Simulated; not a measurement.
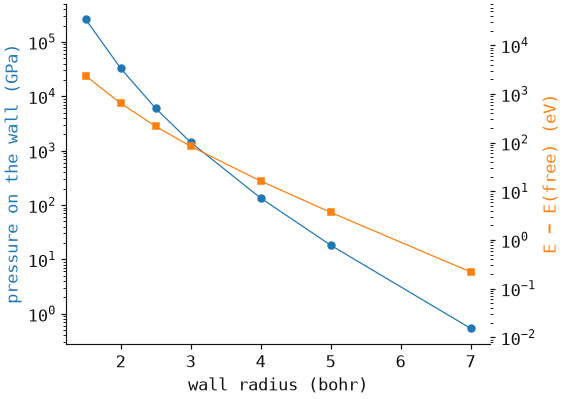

System: a free At atom, configuration [Xe] 4f14 5d10 6s2 6p5 (high spin). It is put inside a hard spherical wall of varying radius. Computed with the in-house radial solver: scalar-relativistic Kohn-Sham, LDA (Slater exchange, VWN5 correlation), spin-polarised, spherical densities, finite nucleus. The plot shows the pressure on the wall (left axis) and the energy above the free species (right axis).

How do pressure and energy grow as the wall closes in?

Answer. The pressure grows from 0.54 GPa at 7 bohr through 1400 GPa at 3 bohr to 260000 GPa at 1.5 bohr, and the energy above the free species from 0.221 eV through 84.1 eV to 2371 eV. The pressure is −dE/dV with V = 4πR³/3.

Time and hardware: 10 timed runs behind this took 0.34 to 0.4 s of wall time each (median 0.36 s), on one thread (processor not recorded).
